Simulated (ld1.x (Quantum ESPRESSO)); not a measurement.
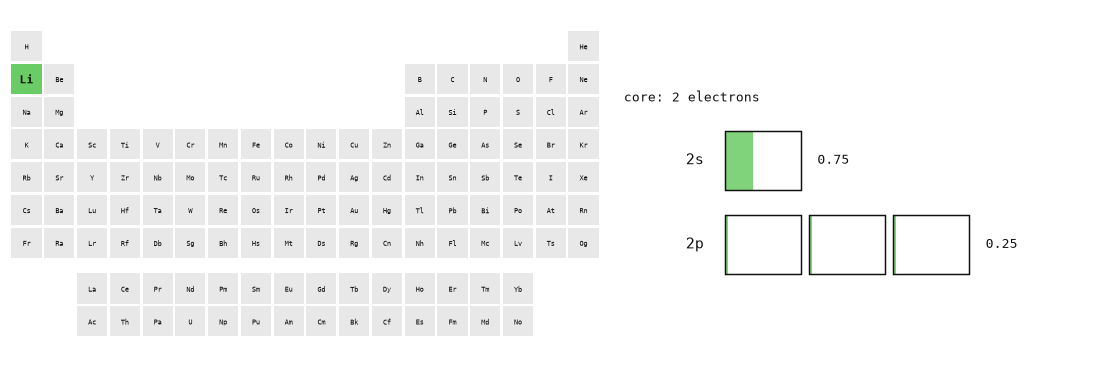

**Figure 1.** Left, the place of lithium in the periodic table; right, the valence shells of the reference configuration: a box for each of the 2l + 1 orbitals, shaded by the share of the shell that is filled, with the electron count at the right. The shells are those of the unaltered input.

Li: pseudopotential generation

System: lithium (Li, Z = 3), core [He], reference valence 2s0.75 2p0.25, valence charge 1. (This line and the method describe the unaltered input from which the odd one was made.)
Method: TM potential, PBEsol, scalar-relativistic, made with ld1.x (Quantum ESPRESSO) 7.5.

## Input
```
 &input
   title='Li', zed=3., rel=1, dft='PBESOL', iswitch=3,
   config='[He] 2s0.75 2p0.25 3d-2',
   nld=3, rlderiv=4.55, eminld=-2.0, emaxld=5.0, deld=0.02
 /
 &inputp
   pseudotype=2, zval=4.0, tm=.true., lloc=-1, rcloc=3.75,
   nlcc=.true., new_core_ps=.true., rcore=1.20,
   file_pseudopw='Li.UPF', file_wfcaegen='ae.wfc', file_wfcncgen='nc.wfc', file_beta='beta', file_chi='chi'
 /
3
2S  1  0   0.75   0.00  2.00  2.00  0.0
2P  2  1   0.25   0.00  4.20  4.20  0.0
3D  3  2  -2.00   0.15  3.40  3.40  0.0
 &test
   configts(1)='2s0.75 2p0.25'
 /
```

Run as:
```bash
ld1.x < Li.in > Li.out
```

## Log
```
     Program LD1 v.7.5

 %%%%%%%%%%%%%%%%%%%%%%%%%%%%%%%%%%%%%%%%%%%%%%%%%%%%%%%%%%%%%%%%%%%%%%%%%%%%%%
     Error in routine ld1_readin (1):
     supplied (  4.00) and calculated (  1.00) valence charge do not match
 %%%%%%%%%%%%%%%%%%%%%%%%%%%%%%%%%%%%%%%%%%%%%%%%%%%%%%%%%%%%%%%%%%%%%%%%%%%%%%

     stopping ...
```

## Outcome

```tsv
quantity	value
outcome	refused by the program
hardware	1 CPU thread, shared host
```

## Diagnosis

One thing in this input was made wrong on purpose: valence charge typed as zval=4.0. The generator stopped with the message “ld1_readin: supplied (  4.00) and calculated (  1.00) valence charge do not match”.

Run time: the run behind this lasted 0.01 s of wall time on one thread (processor not recorded).
